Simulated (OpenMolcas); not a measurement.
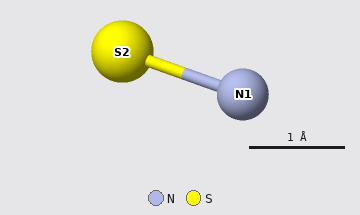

Figure 1. The structure (ball-and-stick view, seen at an oblique angle; atoms are numbered from 1 in the order of the input). Bond lengths as drawn: N–S 1.49 Å.

# Run report: NS, single-point calculation (part 1 of 3)

- system: NS (Mononitrogen monosulfide), multiplicity 2
- method: MRACPF/ANO-RCC-VDZP, DKH2 (OpenMolcas 26.06)

The geometry comes from this level: PBE0-D4/def2-TZVP.

The input
```
* NS MR-ACPF
&GATEWAY
XBAS
N.ANO-RCC-VDZP
S.ANO-RCC-VDZP
End of Basis
ZMAT
N1
S2 1 1.48562
End of ZMAT
&SEWARD
Relativistic=R02E00
&RASSCF
FileOrb=$CurrDir/step2.RasOrb
Spin=2
Nactel=3 0 0
Inactive=10
Ras2=3
OrbListing=Few
OrbAppear=Compact
&MOTRA
LumOrb
Frozen=6
&GUGA
Electrons=11
Spin=2
Inactive=4
Active=3
CIAll=1
&MRCI
ACPF
```

Command:
```bash
export MOLCAS_MEM=1860
pymolcas step6.input > step6.log
```

Output
```
--- Start Module: gateway ---

                                              &GATEWAY

                       available to each process: 1.9 GB of memory, 1 thread

++    Symmetry information:
      ---------------------

                    Character Table for C1

                             E
                    a        1  x, y, xy, Rz, z, xz, Ry, yz, Rx, I
--

++    Basis set information:
      ----------------------

      Basis set label: N.ANO-RCC...3S2P1D.

      Electronic valence basis set:
      ------------------
      Associated Effective Charge   7.000000 au
      Associated Actual Charge      7.000000 au
      Nuclear Model: Point charge

      Shell  nPrim  nBasis  Cartesian Spherical Contaminant
         s      14       3        X
         p       9       2        X
         d       4       1                 X

      Basis set label: S.ANO-RCC...4S3P1D.

      Electronic valence basis set:
      ------------------
      Associated Effective Charge  16.000000 au
      Associated Actual Charge     16.000000 au
      Nuclear Model: Point charge

      Shell  nPrim  nBasis  Cartesian Spherical Contaminant
         s      17       4        X
         p      12       3        X
         d       5       1                 X
--

++    Molecular structure info:
      -------------------------

                    ************************************************
                    **** Cartesian Coordinates / bohr, angstrom ****
                    ************************************************

     Center  Label                x              y              z                     x              y              z
        1      N1               0.000000       0.000000       0.000000              0.000000       0.000000       0.000000
        2      S2               0.000000       0.000000       2.807415              0.000000       0.000000       1.485620
--

            Nuclear Potential Energy             39.89435224 au

--- Stop Module: gateway /rc=_RC_ALL_IS_WELL_ ---

--- Start Module: seward ---

                                              &SEWARD

                       available to each process: 1.9 GB of memory, 1 thread

               SEWARD will generate:
                  Multipole Moment integrals up to order  2
                  Kinetic Energy integrals
                  Nuclear Attraction integrals (point charge)
                  One-Electron Hamiltonian integrals
                  Velocity integrals
                  Relativistic Douglas-Kroll-Hess integrals:
                    - Parametrization         : EXP
                    - DKH order of Hamiltonian: 2
                    - DKH order of Properties : 0
                         - multipole moment operators
                         - electric potential operators
                         - contact operators
                  Orbital angular momentum around (  0.0000   0.0000   1.9523 )
                  Velocity quadrupole around (  0.0000   0.0000   1.9523 )
                  Atomic mean-field integrals
                  Two-Electron Repulsion integrals

                   Integrals are discarded if absolute value <: 1.00E-14
                   Integral cutoff threshold is set to       <: 1.00E-16

            Nuclear Potential Energy             39.89435224 au

      Basis set specifications :
      Symmetry species         a
      Basis functions           32

--- Stop Module: seward /rc=_RC_ALL_IS_WELL_ ---
--- Module seward spent 1 second ---

--- Start Module: rasscf ---

                                              &RASSCF

                       available to each process: 1.9 GB of memory, 1 thread

      Header of the ONEINT file:
      --------------------------

      OrdInt status: non-squared

      Cartesian coordinates in angstrom:
      -----------------------------------------------------
      No.  Label        X            Y            Z
      -----------------------------------------------------
       1   N1         0.00000000   0.00000000   0.00000000
       2   S2         0.00000000   0.00000000   1.48562000
      -----------------------------------------------------
      Nuclear repulsion energy =   39.89435224

++    Wave function specifications:
      -----------------------------

      Number of closed shell electrons          20
      Number of electrons in active shells       3
      Max number of holes in RAS1 space          0
      Max nr of electrons in RAS3 space          0
      Number of inactive orbitals               10
      Number of active orbitals                  3
      Number of secondary orbitals              19
      Spin quantum number                      0.5
      State symmetry                             1
--

++    Orbital specifications:
      -----------------------

      Symmetry species                           1
                                                 a
      Frozen orbitals                            0
      Inactive orbitals                         10
      Active orbitals                            3
      RAS1 orbitals                              0
      RAS2 orbitals                              3
      RAS3 orbitals                              0
      Secondary orbitals                        19
      Deleted orbitals                           0
      Number of basis functions                 32
--

++    CI expansion specifications:
      ----------------------------

      Number of CSFs                             8
      Number of determinants                     9
      Number of root(s) required                 1
      Root chosen for geometry opt.              1
      CI root used                               1

      highest root included in the CI            1
      max. size of the explicit Hamiltonian      8
--

++    Optimization specifications:
      ----------------------------

      RASSCF algorithm: Conventional
      Maximum number of macro iterations       200
      Maximum number of SX iterations          100
      Threshold for RASSCF energy            1.000E-08
      Threshold for max MO rotation          1.000E-01
      Threshold for max BLB element          1.000E-04
      Level shift parameter                  5.000E-01
      Make Quasi-Newton update
--

      The MO-coefficients are taken from the file:
      step2.RasOrb
      Title: RASSCF average (pseudo-natural) orbitals

      Total molecular charge    0.00

      ************************************************************************************************************************
      *                                            Wave function control section                                             *
      ************************************************************************************************************************

                                         RASSCF iterations: Energy and convergence statistics
                                         ----------------------------------------------------

          iter iter root      energy       change     param      element    value   shift minimum  type update hh:mm:ss
 Nr of preliminary CI iterations:   1
        1   1    3    1  -453.07922798    0.00E+00   5.52E-06    9  14 1 -4.63E-06   0.19   0.00    SX    NO    0:00:00
        2   1    2    1  -453.07922798   -5.58E-11   3.13E-06    9  14 1 -2.15E-06   0.19   0.00    SX    NO    0:00:00
        3   1    2    1  -453.07922798   -1.15E-11  -1.57E-06    9  14 1 -1.54E-06   0.19   0.00    SX    NO    0:00:00
        4   1    2    1  -453.07922798   -5.85E-12  -9.06E-07    9  14 1 -7.46E-07   0.19   0.00    SX    NO    0:00:00
      Convergence after  4 iterations
        5   1    2    1  -453.07922798   -2.27E-12  -9.06E-07    9  14 1 -5.33E-07   0.19   0.00    SX    NO    0:00:00

      ************************************************************************************************************************
                                                      Wave function printout:
                       occupation of active orbitals, and spin coupling of open shells (u,d: Spin up or down)
      ************************************************************************************************************************

      Note: transformation to natural orbitals
      has been made, which may change the order of the CSFs.

      printout of CI-coefficients larger than  0.05 for root  1
      energy=    -453.079228
      conf/sym  111     Coeff  Weight
             1  2u0  -0.96831 0.93762
             4  udu  -0.06273 0.00394
             8  0u2  -0.23902 0.05713

      Natural orbitals and occupation numbers for root  1
      sym 1:   1.880488   1.000000   0.119512

      ************************************************************************************************************************
      *                                                    Final results                                                     *
      ************************************************************************************************************************

++    Final optimization conditions:
      ------------------------------

      Average CI energy                            -453.07922798
      RASSCF energy for state  1                   -453.07922798
      Super-CI energy                                -0.00000000
      RASSCF energy change                           -0.00000000
      Max change in MO coefficients               7.783E-07
      Max non-diagonal density matrix element    -9.061E-07
      Maximum BLB matrix element                 -5.328E-07
      (orbital pair   9,  14 in symmetry   1)
      Norm of electronic gradient            1.078E-06
--

      Final state energy(ies):
      ------------------------

::    RASSCF root number  1 Total energy:   -453.07922798

++    Molecular orbitals:
      -------------------

      Pseudonatural active orbitals and approximate occupation numbers

      MOLECULAR ORBITALS FOR SYMMETRY SPECIES 1: a

      INDEX  ENERGY  OCCUPATION COEFFICIENTS ...
          1  -92.3148    2.0000
                15 S2     1s     ( 1.0000)
          2  -15.6436    2.0000
                 1 N1     1s     ( 1.0000)
          3   -9.0798    2.0000
                16 S2     2s     ( 1.0000)
          4   -6.7115    2.0000
                25 S2     2pz    (-1.0000)
          5   -6.7097    2.0000
                19 S2     2px    ( 0.9991)
          6   -6.7066    2.0000
                22 S2     2py    (-0.9992)
          7   -1.2359    2.0000
                 2 N1     2s     ( 0.5530)   8 N1     2pz    ( 0.1734)  17 S2     3s     ( 0.5056)  26 S2     3pz    (-0.1991)

          8   -0.7909    2.0000
                 2 N1     2s     (-0.6186)   8 N1     2pz    ( 0.1717)  17 S2     3s     ( 0.8023)  26 S2     3pz    ( 0.2495)

          9   -0.5457    2.0000
                 2 N1     2s     ( 0.4591)   8 N1     2pz    (-0.6528)  17 S2     3s     ( 0.2533)  26 S2     3pz    ( 0.5500)

         10   -0.5051    2.0000
                 6 N1     2py    ( 0.3745)  23 S2     3py    ( 0.8218)
         11   -0.4809    1.8805
                 4 N1     2px    ( 0.5765)  20 S2     3px    ( 0.6426)
         12   -0.1393    1.0000
                 6 N1     2py    (-0.9244)  23 S2     3py    ( 0.6440)  29 S2     3d1-   ( 0.1195)
         13    0.0614    0.1195
                 4 N1     2px    (-0.8288)  20 S2     3px    ( 0.8043)
--

      Von Neumann Entropy (Root   1) =  0.82648

      Mulliken population analysis for root number:  1
      -----------------------------------------------

++    Molecular charges:
      ------------------

      Mulliken charges per centre and basis function type
      ---------------------------------------------------

                N1      S2
      1s       2.0000  2.0000
      2s       1.7596  2.0003
      2px      0.8922  2.0001
      2pz      1.2401  2.0004
      2py      1.1739  2.0000
      3s      -0.0003  1.8737
      3px      0.0078  1.0360
      3pz     -0.0111  0.9908
      3py     -0.0160  1.7638
      4s       0.0000  0.0174
      3d2+     0.0000  0.0000
      3d1+     0.0201  0.0487
      3d0      0.0169  0.0716
      3d1-     0.0182  0.0673
      3d2-     0.0000  0.0000
      4px      0.0000 -0.0031
      4pz      0.0000  0.0405
      4py      0.0000 -0.0089
      Total    7.1012 15.8988

      N-E     -0.1012  0.1012

      Total electronic charge=   23.000000

      Total            charge=   -0.000000
--

      Expectation values of various properties for root number:  1
      -----------------------------------------------------------

++    Molecular properties:
      ---------------------

      Charge (e):
                      =   -0.0000
      Dipole Moment (debye):
      Origin of the operator (angstrom)=    0.0000    0.0000    1.0331
                   X=  7.5275E-07               Y= -2.4089E-08               Z=  1.7069E+00           Total=  1.7069E+00
      Quadrupole Moment (debye*angstrom):
      Origin of the operator (angstrom)=    0.0000    0.0000    1.0331
                  XX= -1.6888E+01              XY= -1.0117E-01              XZ= -3.2578E-06              YY= -1.9377E+01
                  YZ=  1.0867E-07              ZZ= -1.9023E+01
      In traceless form (debye*angstrom)
                  XX=  2.3115E+00              XY= -1.5176E-01              XZ= -4.8867E-06              YY= -1.4216E+00
                  YZ=  1.6301E-07              ZZ= -8.8990E-01
--

      Mulliken spin population analysis for root number:  1
      ---------------------------------------------------

++    Molecular charges:
      ------------------

      Mulliken spin population per centre and basis function type
      ---------------------------------------------------

                N1      S2
      1s       0.0000 -0.0000
      2s       0.0000  0.0000
      2px      0.0759  0.0000
      2pz      0.0000  0.0000
      2py      0.7213 -0.0000
      3s       0.0000 -0.0000
      3px     -0.0003 -0.0692
      3pz     -0.0000 -0.0000
      3py     -0.0119  0.2392
      4s       0.0000 -0.0000
      3d2+     0.0000 -0.0000
      3d1+     0.0003  0.0023
      3d0      0.0000 -0.0000
      3d1-    -0.0022  0.0524
      3d2-     0.0000  0.0000
      4px      0.0000 -0.0003
      4pz      0.0000  0.0000
      4py      0.0000 -0.0074
      Total    0.7830  0.2170

      Total electronic spin=    1.000000
--
```

The OpenMolcas run behind this (2 atoms in its input) took 3.9 s (wall time) on one thread of Arm Neoverse V1. The host was shared with other jobs, which can slow a run.
